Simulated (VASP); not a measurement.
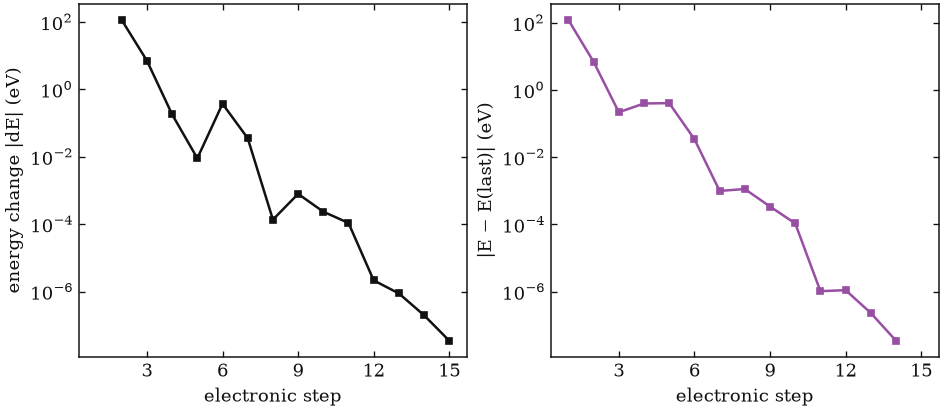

The plot shows the electronic steps of a calculation: energy change |dE|, distance of the free energy from its last value.

InP (2 atoms in the cell), run with VASP.

INCAR
```
ENCUT = 520.000000
SIGMA = 0.010000
EDIFF = 1.00e-07
ALGO = Normal
PREC = Accurate
IBRION = -1
ISIF = 2
ISMEAR = 0
NBANDS = 16
NSW = 0
LASPH = .TRUE.
LCHARG = .FALSE.
LWAVE = .FALSE.
LREAL = .FALSE.
GGA = AM
NELM = 56
```

KPOINTS
```
KPOINTS created by Atomic Simulation Environment
0
Gamma
8 8 8
0 0 0
```

POSCAR
```
In P
 1.0000000000000000
     0.0000000000000000    2.8947118821000002    2.8947118821000002
     2.8947118821000002    0.0000000000000000    2.8947118821000002
     2.8947118821000002    2.8947118821000002    0.0000000000000000
 In  P
   1   1
Cartesian
  0.0000000000000000  0.0000000000000000  0.0000000000000000
  1.4473559410500001  1.4473559410500001  1.4473559410500001
```

Q: How did this run end?

A: Converged, in 15 steps. The energy change falls unevenly and jumps up by a factor of two or more twice on the way down, most sharply at step 6 (by a factor of about 40). The jump at step 6 comes where the charge density, held fixed for the first 5 steps, starts to be updated.

The VASP run behind this (2 atoms in its input) took 36 s of wall time on one MPI rank of Intel Xeon Platinum 8488C. Launch command: `mpirun -np 1 vasp_std`. The host was shared with other jobs, which can slow a run.
